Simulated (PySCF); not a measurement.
**C$_{5}$H$_{7}$FOS: density, localisation and related maps**

Input

```
{"job": {"kind": "nmr", "xc": "PBE0", "basis": "pcSseg-1"}, "charge": 0, "multiplicity": 1}
O      1.301622     1.912790    -1.184619
S      1.066856     1.640388     0.236917
C      1.638101    -0.059329     0.523676
C      0.928492    -1.159784     0.354570
C     -0.494850    -1.235670    -0.089217
C     -1.026061     0.076850    -0.658503
C     -0.764084     1.222982     0.293182
F     -1.105069     0.925239     1.586201
H      2.664632    -0.087185     0.852042
H      1.385592    -2.119487     0.568970
H     -1.099898    -1.532256     0.774943
H     -0.594398    -2.025842    -0.836875
H     -2.094454    -0.013919    -0.864643
H     -0.512938     0.326232    -1.591195
H     -1.297956     2.136980     0.012639
```

Run with:

```sh
OMP_NUM_THREADS=1 python probes_run.py task.json out
```

Geometry: GFN2-xTB.

Theory: PBE0/pcSseg-1, SCF density, gas phase, non-relativistic (PySCF).

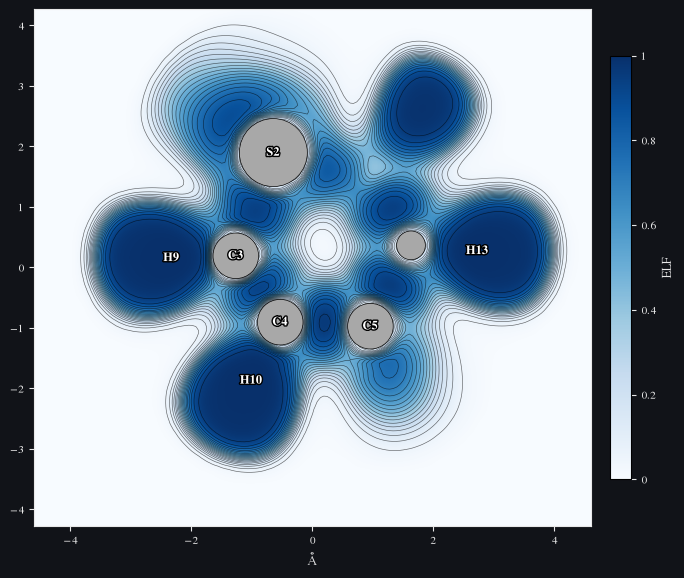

Figure 1. Electron localisation function on the plane of atoms S2, C3 and H9. Grey discs cover the atomic cores.

### What does the map show?

- The section cuts through S, C and H sites.
- C–C (1.32 Å): the ELF peaks at about 0.90 between the atoms: a multiple bond.
- C–S (1.82 Å): the ELF peaks at about 0.95 between the atoms (a covalent bond).
- C–H (1.08 Å): the ELF climbs to about 1 towards the hydrogen, as it does in any bond to H: an ordinary covalent bond to hydrogen.
- C–C (1.49 Å): the ELF peaks at about 0.95 between the atoms, as expected for a shared electron pair.
- The ELF also peaks beside S2, away from the bonds: lone-pair regions.

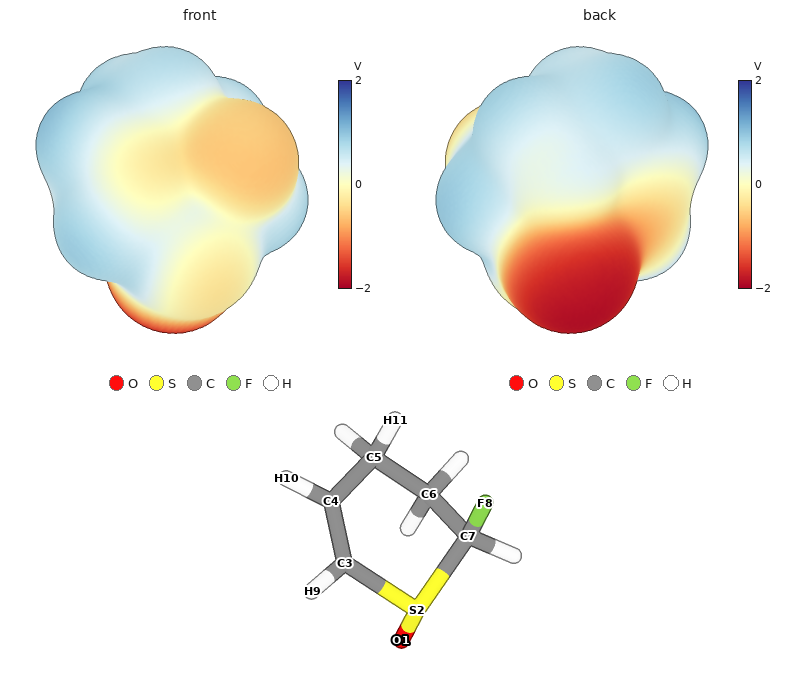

Figure 2. The molecular electrostatic potential painted on the density surface at 0.001 e/bohr³, seen from the front and from behind; the colour scale runs from red (negative) to blue (positive). The bare structure is drawn below in the same view.

### Which sites attract a positive test charge, and which a negative one?

A positive charge is drawn to the negative regions and a negative charge to the positive ones. The most negative region (about −1.9 V) lies over O1, the most positive (about +0.9 V) over H10 and H15. O1 is a likely acceptor of a hydrogen bond.

### How polar is the molecule by this calculation?

Its dipole moment is 3.11 D.

Run time: the PBE0/pcSseg-1 NMR shielding run behind this (15 atoms in its input) needed 52 s on one thread of Intel Xeon at 2.7 GHz, with a peak memory of 0.82 GiB. The host was shared with other jobs, which can slow a run.
